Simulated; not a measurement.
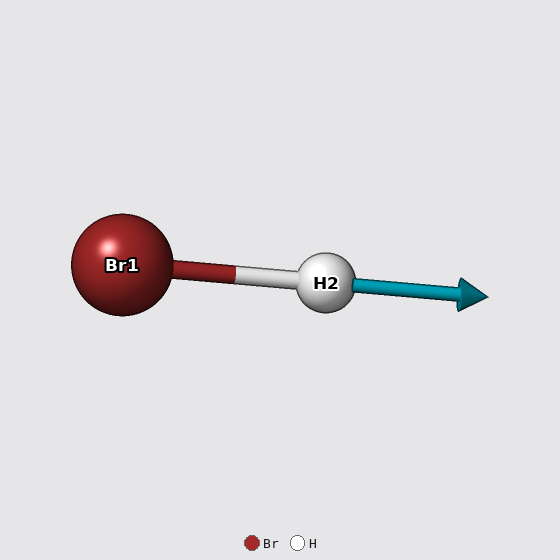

The arrows show one normal mode. Harmonic vibrations computed with RKS PBE0-D4/def2-TZVP at a stationary point of the same level.

> What kind of motion is it?

Mostly Br–H stretching.

> Estimate its harmonic wavenumber.

2667 cm⁻¹; it is mode 1 of 1 counted from the lowest.

Run time: a run of the PBE0-D4/def2-TZVP vibrational analysis behind this (2 atoms in its input) needed 2.3 s of wall time on 4 threads of Arm Neoverse V1. The host was shared, and the program was a development build.
